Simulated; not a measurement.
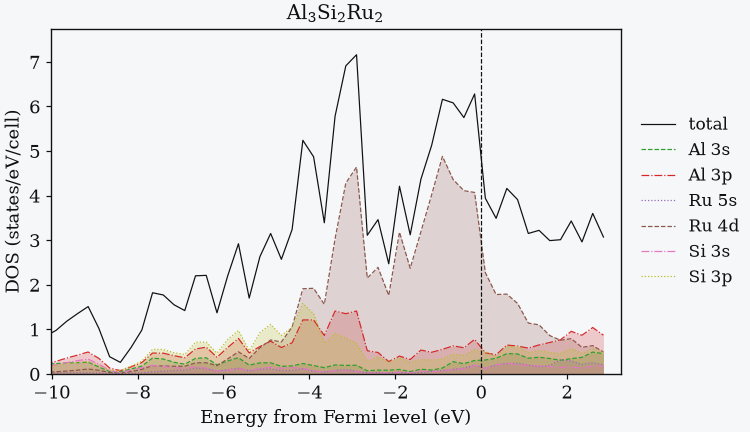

Density of states. Energies are counted from the Fermi level. The partial curves are projected on Löwdin-orthogonalised atomic shells.

Calculation on Al₃Si₂Ru₂, space group P1 (No. 1), 7 atoms in the cell.

Level of theory: DFT with PBE, PAW plane waves, no spin polarisation, 5×4×3 k mesh, 420 eV cutoff, Fermi-Dirac smearing of 0.1 eV.

> What is the density of states at the Fermi level?

It is a metal. The density of states at the Fermi level is about 5.1 per eV and cell (mean within 0.25 eV), or 0.73 per atom.

> What carries the states at the Fermi level?

By projected weight, the states within 0.3 eV of the Fermi level are Ru 4d (65 %) and Al 3p (15 %).

> Where is the centre of the Ru 4d band?

Over the range shown, the centre of the Ru 4d weight lies 1.7 eV below the Fermi level, and about 75 % of the shell is filled.

The structure was built from a prototype or by substitution, so it need not be a known phase. The atoms aren't at rest in this cell (largest force 3.4 eV/Å), so the relaxed material can differ. The cell is at 5 GPa in this functional.

Time and hardware: the run behind this (7 atoms in its input) took 11 s of wall time on 2 threads (processor not recorded). The program was a development build.
